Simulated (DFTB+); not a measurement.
# Run report: CHAlFO (charge +1), single-point calculation

CHAlFO, charge +1, computed with GFN2-xTB, R-SCC, dispersion built in (DFTB+ 25.1).

The geometry comes from this level: GFN2-xTB.

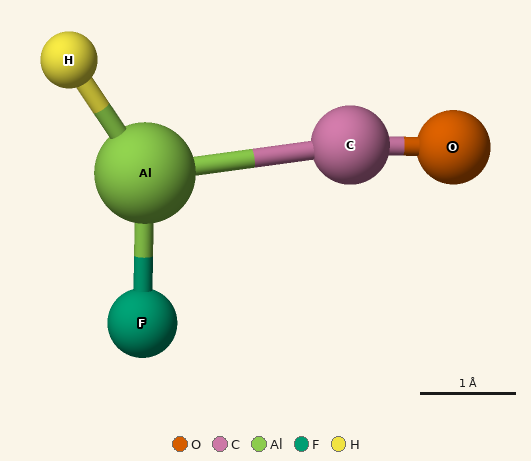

Figure 1. The structure (ball-and-stick view, seen at a tilt). Sticks mark near contacts.

**Results in brief**

| quantity | value |
| --- | --- |
| outcome | converged |
| Mermin free energy | −12.067863 hartree |
| basis functions | 22 |
| HOMO | −18.83 eV |
| LUMO | −15.55 eV |
| hardware | 1 thread of Intel Xeon (Granite Rapids), 32 GiB of memory available, shared host |
| peak memory | 0.071 GiB |

Settings chosen away from the usual ones: mixer.

**The input (dftb_in.hsd)**
```
Geometry = GenFormat {
  5 C
  O C Al F H
     1  1      0.875470     -1.765280      1.316800
     2  2      0.590070     -0.886690      0.714870
     3  3     -0.292060      0.719910     -0.510680
     4  4     -1.742320      0.033220     -0.702740
     5  5      0.568840      1.898850     -0.818240
}

Hamiltonian = xTB {
  Method = "GFN2-xTB"
  Charge = 1
  MaxSCCIterations = 100
  Mixer = Anderson {}
}

Options {
  WriteResultsTag = Yes
}

ParserOptions {
  ParserVersion = 14
}
```

Launch command:
```bash
dftb+ > run.log
```

**The program's output**
```
|  DFTB+ development version (commit: a23bfb2)

Reading input file 'dftb_in.hsd'
Parser version: 14

--------------------------------------------------------------------------------

Processed input in HSD format written to 'dftb_pin.hsd'

Starting initialization...
--------------------------------------------------------------------------------
WARNING!
-> Dipole printed for a charged system : origin dependent quantity
OpenMP threads:              1
Chosen random seed:          648667001
Current stacksize:           unlimited
Mode:                        Static calculation
Self consistent charges:     Yes
SCC-tolerance:                 0.100000E-04
Max. scc iterations:                    100
Shell resolved Hubbard:      Yes
Spin polarisation:           No
Nr. of up electrons:            10.000000
Nr. of down electrons:          10.000000
Periodic boundaries:         No
Electronic solver:           Relatively robust
Mixer:                       Anderson mixer
Mixing parameter:                  0.050000
Nr. of chrg. vectors to mix:              4
Max. SCC-cycles:                        100
tblite library version:      0.3.0
-> parametrization:          GFN2-xTB
-> repulsion:                Yes
-> dispersion:               Yes
-> halogen bonding:          No
-> electrostatics:           Yes
   -> isotropic:             Yes
   -> anisotropic:           Yes
   -> third-order:           Yes
Electronic temperature:              0.950045E-03 H      0.258520E-01 eV
Initial charges:             Set automatically (system chrg:   0.100E+01)
Included shells:             O:  s, p
                             C:  s, p
                            Al:  s, p, d
                             F:  s, p
                             H:  s
Extra options:
                             Mulliken analysis

--------------------------------------------------------------------------------

***  Geometry step: 0

 iSCC Total electronic   Diff electronic      SCC error
    1   -0.11925501E+02    0.00000000E+00    0.21978192E+01
    2   -0.11934854E+02   -0.11925501E+02    0.21951741E+01
    3   -0.12062076E+02   -0.93535241E-02    0.19170193E+01
    4   -0.12144438E+02   -0.12722154E+00    0.19781228E+01
    5   -0.12075760E+02   -0.82362561E-01    0.22884833E+01
    6   -0.12090999E+02    0.68677728E-01    0.64428969E+00
    7   -0.12141059E+02   -0.15238375E-01    0.40381269E+00
    8   -0.12175940E+02   -0.50059801E-01    0.32129003E+00
    9   -0.12177793E+02   -0.34881149E-01    0.14584027E+00
   10   -0.12178117E+02   -0.18534006E-02    0.14866740E+00
   11   -0.12178359E+02   -0.32429829E-03    0.12337323E+00
   12   -0.12178212E+02   -0.24153714E-03    0.84256934E-01
   13   -0.12178481E+02    0.14738459E-03    0.58643188E-01
   14   -0.12179389E+02   -0.26894742E-03    0.19841454E-01
   15   -0.12179401E+02   -0.90798615E-03    0.18115540E-01
   16   -0.12179447E+02   -0.12673730E-04    0.10973582E-01
   17   -0.12179447E+02   -0.45722659E-04    0.72618636E-02
   18   -0.12179441E+02    0.40845688E-07    0.23877413E-02
   19   -0.12179441E+02    0.63286323E-05    0.24153862E-02
   20   -0.12179441E+02   -0.48225437E-06    0.23286007E-02
   21   -0.12179441E+02   -0.21872358E-06    0.14609951E-02
   22   -0.12179440E+02    0.48993713E-06    0.11752416E-02
   23   -0.12179440E+02    0.39456777E-06    0.74595604E-03
   24   -0.12179440E+02    0.74742592E-06    0.32814809E-03
   25   -0.12179440E+02   -0.29615338E-06    0.28506980E-03
   26   -0.12179442E+02   -0.40101134E-06    0.12819252E-03
   27   -0.12179442E+02   -0.14529198E-05    0.11155470E-03
   28   -0.12179442E+02   -0.19029321E-06    0.67855903E-04
   29   -0.12179443E+02   -0.39902897E-06    0.61150158E-04
   30   -0.12179443E+02   -0.44704809E-06    0.61906155E-04
   31   -0.12179443E+02   -0.43548480E-07    0.28185059E-04
   32   -0.12179443E+02   -0.14427185E-06    0.18429167E-04
   33   -0.12179443E+02   -0.11604849E-07    0.16141791E-04
   34   -0.12179443E+02    0.70419439E-08    0.13893286E-04
   35   -0.12179443E+02    0.60248011E-07    0.12350846E-04
   36   -0.12179443E+02    0.18657079E-07    0.42254829E-05

Total Energy:                      -12.0678628612 H         -328.3833 eV
Extrapolated to 0K:                -12.0678628612 H         -328.3833 eV
Total Mermin free energy:          -12.0678628612 H         -328.3833 eV
Force related energy:              -12.0678628612 H         -328.3833 eV

--------------------------------------------------------------------------------
--------------------------------------------------------------------------------
SCC                                    +       0.01 ( 93.3%)       0.02 (100.0%)
--------------------------------------------------------------------------------
Missing                                +       0.00 (  6.7%)       0.00 (  0.0%)
Total                                  =       0.01 (100.0%)       0.02 (100.0%)
--------------------------------------------------------------------------------
```

**File detailed.out**
```
Fermi distribution function

Calculation with static geometry

********************************************************************************
 iSCC Total electronic   Diff electronic      SCC error
   36   -0.12179443E+02    0.18657079E-07    0.42254829E-05
********************************************************************************

 Total charge:     1.00000000

 Atomic gross charges (e)
 Atom           Charge
    1       0.19778018
    2       0.22336700
    3       0.60083066
    4      -0.11111506
    5       0.08913722

Nr. of electrons (up):     20.00000000
Atom populations (up)
 Atom       Population
    1       5.80221982
    2       3.77663300
    3       2.39916934
    4       7.11111506
    5       0.91086278

l-shell populations (up)
 Atom Sh.   l       Population
    1   1   0       1.69889018
    1   2   1       4.10332964
    2   1   0       1.30939973
    2   2   1       2.46723327
    3   1   0       1.06348331
    3   2   1       0.61239807
    3   3   2       0.72328795
    4   1   0       1.72394536
    4   2   1       5.38716970
    5   1   0       0.91086278

Orbital populations (up)
 Atom Sh.   l   m       Population  Label
    1   1   0   0       1.69889018  s
    1   2   1  -1       1.41564691  p_y
    1   2   1   0       1.35984119  p_z
    1   2   1   1       1.32784154  p_x
    2   1   0   0       1.30939973  s
    2   2   1  -1       0.94804952  p_y
    2   2   1   0       0.80708778  p_z
    2   2   1   1       0.71209596  p_x
    3   1   0   0       1.06348331  s
    3   2   1  -1       0.28854299  p_y
    3   2   1   0       0.09168475  p_z
    3   2   1   1       0.23217033  p_x
    3   3   2  -2       0.05112167  d_xy
    3   3   2  -1       0.17031645  d_yz
    3   3   2   0       0.09523367  d_z2
    3   3   2   1       0.16660877  d_xz
    3   3   2   2       0.24000738  d_x2-y2
    4   1   0   0       1.72394536  s
    4   2   1  -1       1.78241510  p_y
    4   2   1   0       1.79541936  p_z
    4   2   1   1       1.80933524  p_x
    5   1   0   0       0.91086278  s

Fermi level:                        -0.6317336093 H          -17.1903 eV
Band energy:                       -17.0808213649 H         -464.7928 eV
TS:                                  0.0000000000 H            0.0000 eV
Band free energy (E-TS):           -17.0808213649 H         -464.7928 eV
Extrapolated E(0K):                -17.0808213649 H         -464.7928 eV
Input / Output electrons (q):     20.0000000000     20.0000000000

Energy H0:                         -12.3341808143 H         -335.6301 eV
Energy SCC:                          0.1547379138 H            4.2106 eV
Total Electronic energy:           -12.1794429005 H         -331.4195 eV
Repulsive energy:                    0.1130427001 H            3.0760 eV
Total energy:                      -12.0678628612 H         -328.3833 eV
Extrapolated to 0:                 -12.0678628612 H         -328.3833 eV
Total Mermin free energy:          -12.0678628612 H         -328.3833 eV
Force related energy:              -12.0678628612 H         -328.3833 eV

Non-constrained calculation

SCC converged

Warning: dipole moment is not defined absolutely!
Dipole moment:    0.84389854    0.06928586    0.29319646 au
Dipole moment:    2.14497631    0.17610710    0.74523112 Debye
```

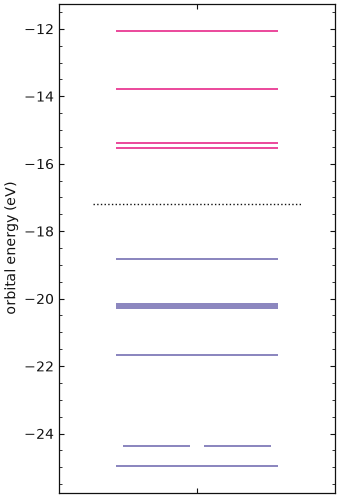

Figure 2. Orbital energies near the frontier; the dotted line parts filled from empty levels, and levels within 0.02 eV of each other stand side by side. Highest filled −18.83 eV, lowest empty −15.55 eV, 3.28 eV apart.

Run time: the DFTB+ run behind this (5 atoms in its input) took 0.06 s of wall time on one thread of Intel Xeon 6975P-C (Granite Rapids). The machine was shared with other jobs, which can slow a run.
